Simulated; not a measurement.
# Which axis? Three views of GaH₃

GaH₃, tetragonal, space group P4/mbm (No. 127); a = 4.642 Å and c = 3.441 Å. The picture shows the structure after relaxing cell and atoms with LDA.

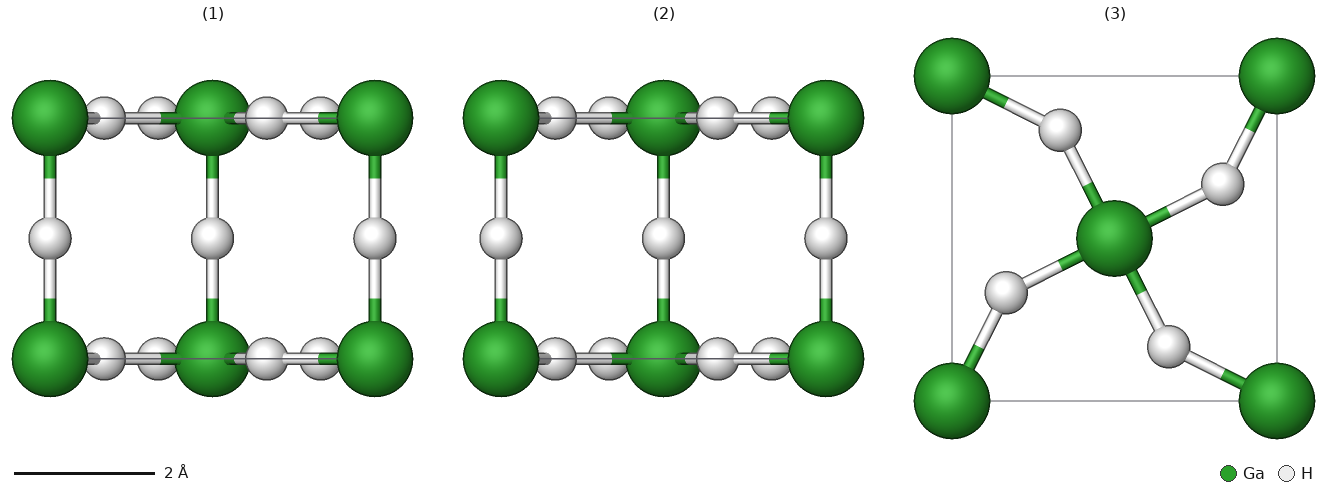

## Read from the plot

1. Which panel looks down c?

## Answers

1. Panel (3). Down c the outline of a tetragonal cell is a square, 4.64 Å on a side. The other two show rectangles of 4.64 by 3.44 Å.

Atoms that lie behind one another merge in such a view: the 23 balls drawn show at 17 places down a, 17 places down b and 9 places down c.

This arrangement was built for the calculation; it isn't taken from a measured crystal.

Run time: 7.8 s on 4 threads of Arm Neoverse V2, shared host (cell relaxation, LDA, GaH3, 8 atoms, k-mesh 8×8×10, cutoff 420 eV).
